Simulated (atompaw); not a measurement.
**H: generating and testing a PAW (atompaw) potential**

Aim: build the potential from the settings below, then test how well it stands in for the atom: scattering, ghost states and the plane-wave cutoff that it needs.

The numbers are computed with atompaw 4.2.0.5 (PBE, scalar-relativistic, spin-unpolarised reference atom).

### 1 The atom and the settings

The settings as typed:

* element: hydrogen (H, Z = 1)
* type: PAW
* frozen core: none
* valence charge: 1
* reference configuration: 1s0.75 (charge +0.25)
* partial waves: 1s (bound): rc 1.40 bohr; 1s channel at -0.25 Ry: rc 1.40 bohr; 2p channel at -0.05 Ry: rc 1.25 bohr; 2p channel at 2.45 Ry: rc 1.40 bohr
* local potential: bessel scheme, radius 1.00 bohr
* core correction: not asked for
* augmentation charge: sinc compensation charge, radius 1.30 bohr; PAW radius 1.40 bohr; waves and projectors: custom polynom2 7 10 vanderbiltortho

The nodes and maxima of the atom's own shells, from an earlier all-electron run, set the scale for the radii.

All-electron outer shells of the reference configuration (PBE, scalar-relativistic, ld1.x):

```json
{"shell": "1s", "level (eV)": "-9.49", "outermost node (bohr)": "–", "outermost maximum (bohr)": "0.98"}
{"shell": "2p", "level (eV)": "-0.50", "outermost node (bohr)": "–", "outermost maximum (bohr)": "5.27"}
```

### 2 Generation

H.input reads:

```
H 1
GGA-PBE scalarrelativistic loggrid 1500 logderivrange -3 5 201
1 0 0 0 0 0
1 0 0.75
0 0 0
v
1
1.40 1.30 1.00 1.20
y
-0.25
n
y
-0.05
y
2.45
n
custom polynom2 7 10 vanderbiltortho sinc
bessel
1.40
1.40
1.25
1.40
PWSCFOUT
UPFDX 0.0125d0 UPFXMIN -7.d0 UPFZMESH 1.d0
END
```

Run with:

```sh
$ atompaw < H.input > H.log
```

Output in the file H (summary file):

```text
 Completed calculations for H (AE)

 Exchange-correlation type: GGA, Perdew-Burke-Ernzerhof

 Radial integration grid is logarithmic 
 r0 =   6.3033849E-03 h =   6.3033849E-03   n =      1500 rmax =   8.0000000E+01

 Scalar relativistic calculation

 AEatom converged in  16 iterations
   nz     =   1.00
   delta  =       2.312871092319E-18

 All Electron Orbital energies:         
  n  l      occupancy      energy
  1  0      7.5000000E-01 -6.9753850E-01

 Total energy
   Total                    :       -0.77143712419199

 ---
 Completed calculations for H (SC)

 Exchange-correlation type: GGA, Perdew-Burke-Ernzerhof

 Radial integration grid is logarithmic 
 r0 =   6.3033849E-03 h =   6.3033849E-03   n =      1500 rmax =   8.0000000E+01

 Scalar relativistic calculation

 SCatom converged in   1 iterations
   nz     =   1.00
   delta  =       1.166782500392E-19

 Valence Electron Orbital energies:         
  n  l      occupancy      energy
   1  0      7.5000000E-01 -6.9753850E-01

 Total energy
   Total                    :       -0.77143712419198
   Valence                  :       -0.77143712419199

 PAW parameters: 
       lmax =            1
         rc =    1.4009441833267322     
        irc =          859
   rc_shape =    1.2984252790323771     
    rc_vloc =   0.99495033429180457     
    rc_core =    1.1957738572326919     
   Vloc: truncated form - Vps(r)=A.sin(qr)/r for r<rc
   Projector type: improved polynomial pseudization + Vanderbilt ortho.
   Sinc^2 compensation charge shape zeroed at   1.2984E+00

 Number of basis functions     4
 No.   n  nodes  l      Energy         Cp coeff         Occ
  1    1    0    0   -0.6975385E+00  0.8698401E+04  0.7500000E+00
  2  999    1    0   -0.2500000E+00  0.2400226E+04  0.0000000E+00
  3  999    0    1   -0.5000000E-01 -0.3781566E+05  0.0000000E+00
  4  999    1    1    0.2450000E+01 -0.1233479E+05  0.0000000E+00

 Eigenvalues of overlap operator (in the basis of projectors):
    1        6.38327879E-01
    2        1.31299096E+00
    3        5.46372402E+03
    4        1.83344116E+09

 Orbital leakage outside PAW augmentation regions
   orb  is_core?  %out_of_sphere
   1 0    F          47.02

 Summary of PAW energies
   Total valence energy     :     -0.77144001949276
   Smooth energy            :      0.75078955651999
   One center               :     -1.52222957601276
   Smooth kinetic           :      0.58074927144649
   Vloc energy              :      0.02167336734571
   Smooth exch-corr         :     -0.32078318931574
   One-center xc            :     -0.05098999210882
```

It took 0.35 s on 1 thread of Intel Xeon Platinum 8488C, shared host.

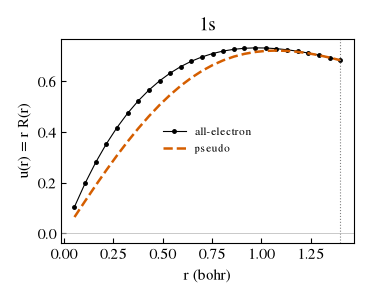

All-electron and pseudo partial waves (1s), with the matching radii dotted. The curves join 26 sampled radii.

### 3 Does it scatter like the atom?

Taken from the files of the generation run. The phase is arctan(r·u′/u) with u = r·R, unwrapped, with energies in Ry. A pole is an energy at which the radial function vanishes at the test radius. The pseudo phase is shifted by a multiple of π to meet the all-electron one at the reference energy. Levels narrower than the energy grid can be missing from the poles. The last column is the largest difference on the grid between −1 and +1 Ry.

```tsv
channel	radius (bohr)	reference (Ry)	poles AE	poles PS	window around the reference with phases within 0.05 rad (Ry)	largest difference near zero (rad)
s	1.40	-0.70	1.55	1.55	the whole range	0.000
p	1.40	-0.05	none	none	the whole range	0.000
```

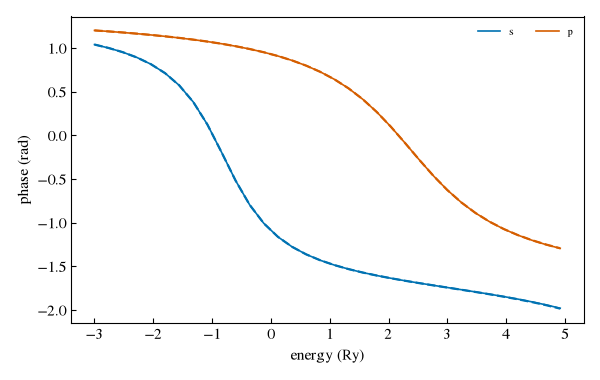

Phases by channel: all-electron solid, pseudo dashed.

### 4 Plane-wave convergence, by spherical Bessel functions

This step uses the generator's waves and projectors in a separate script. Basis: spherical Bessel functions vanishing at 20 bohr, q² up to the cutoff; potential fixed at the reference.

All-electron valence levels (Ry): 1s -0.6975. The lowest levels of each channel (Ry) by cutoff; the last column sums, over occupied levels, occupation times the distance from the level at 400 Ry. A positive value at high cutoff is not a bound level.

```
cutoff (Ry)     s #1     p #1    d #1    f #1  Σ f·Δε (mRy)
          8  -0.6807  -0.0348  0.0357  0.0817          12.6
         10  -0.6899  -0.0349  0.0357  0.0817           5.8
         12  -0.6944  -0.0350  0.0357  0.0817           2.3
         15  -0.6964  -0.0350  0.0357  0.0817           0.8
         18  -0.6974  -0.0350  0.0357  0.0817           0.1
         21  -0.6975  -0.0350  0.0357  0.0817           0.0
        400  -0.6975  -0.0350  0.0357  0.0817           0.0
```

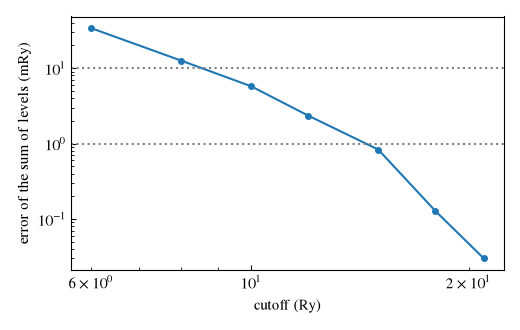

Occupation-weighted error of the valence levels against the cutoff; the dotted lines mark 10 and 1 mRy.

The sum stays within 10 mRy from 10 Ry and within 1 mRy from 15 Ry. The sum leaves out empty levels, which can need more. Ghost test: no level below the all-electron spectrum of its channel (s, p, d, f tested).

### 5 Results

| quantity | value |
| --- | --- |
| cutoffs for 10 and 1 mRy, occupied levels | 10 Ry and 15 Ry |
| bound ghosts | none found |
| largest phase difference near zero energy, channels read | 0.000 rad |
| lowest eigenvalue of the overlap (Bessel basis) | 0.972 (s) |
| share of valence orbitals outside the PAW sphere | 1s 47 % |
| UPF file | written |

In words: It counts as soft on the atom at that tolerance, with 10 Ry needed at the looser tolerance. The Bessel-basis test finds no level below the valence levels. Near zero energy the phases of the channels with partial waves agree within 0.001 rad.
